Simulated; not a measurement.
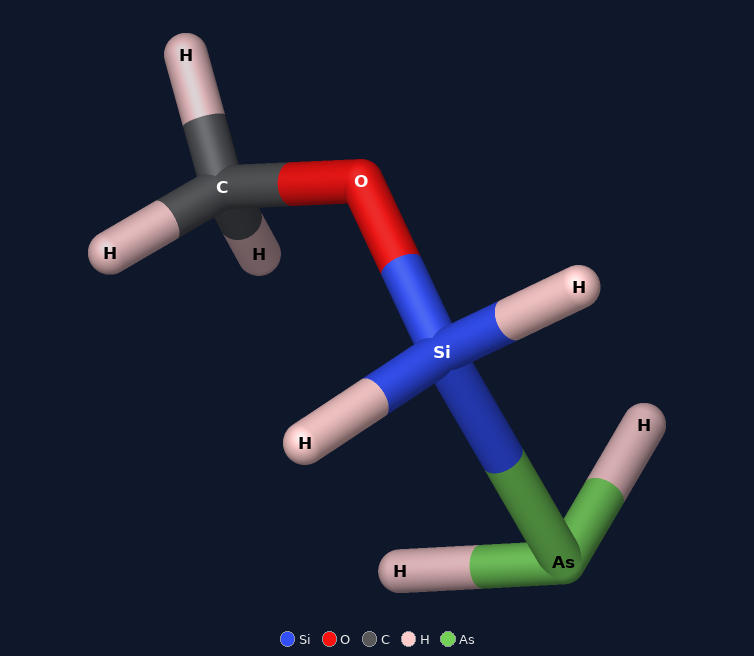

The geometry was computed by an optimisation with PBE0-D4/def2-TZVP. Properties computed with RKS B3LYP-D4/def2-TZVPP.

**What is the dispersion correction?**

−37.6 kJ/mol.

Timing: a run of the B3LYP-D4/def2-TZVPP calculation behind this (11 atoms in its input) took 1.7 s on 8 threads of Arm Neoverse V1. The host was shared, so the time is rough. The program was a development build.
